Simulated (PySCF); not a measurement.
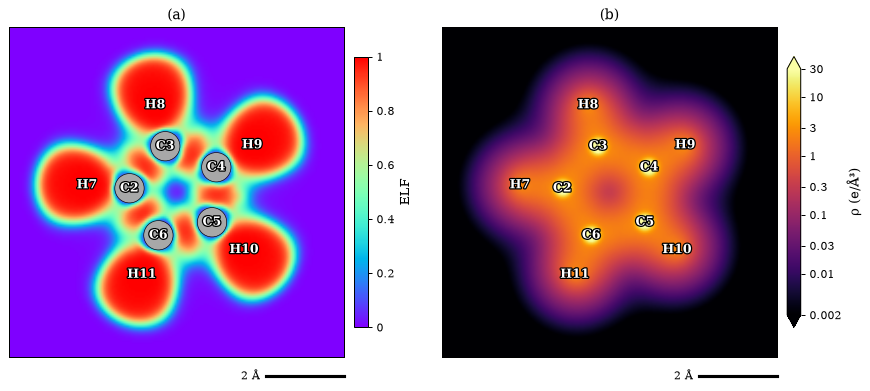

Figure. C$_{5}$H$_{5}$Na (NaCp). (a) ELF; (b) electron density on the plane of atoms C4, C5 and C6. Grey discs cover the atomic cores in the ELF map.

Geometry: PBE0-D3(BJ)/ma-def2-SVP.

These are results of DFT single point, gas phase, functional PBE0 (PySCF), not measurements.

```xyz
11

Na   -0.0214    0.0304   -2.0361
C    -0.9105    0.7877    0.1912
C     0.4710    1.1105    0.1818
C     1.2047   -0.1037    0.1559
C     0.2765   -1.1765    0.1494
C    -1.0307   -0.6259    0.1715
H    -1.7348    1.5002    0.2665
H     0.8953    2.1146    0.2481
H     2.2920   -0.1971    0.1986
H     0.5251   -2.2394    0.1867
H    -1.9636   -1.1909    0.2288
```

Interpret the plot.

Answer.
- Atoms in the plane: C and H.
- C–C (1.42 Å): ρ is about 2 e/Å³ halfway; the ELF peaks at about 0.95 between the atoms: localised, covalent bonding.
- C–H (1.09 Å): ρ at the midpoint is about 1.9 e/Å³; the ELF climbs to about 1 towards the hydrogen, as it does in any bond to H; an ordinary covalent bond to hydrogen.

Timing: the PySCF run behind this (11 atoms in its input) took 7.9 s of wall time on one thread of Arm Neoverse V1, with a peak memory of 0.54 GiB. The host was shared, so the time is rough.
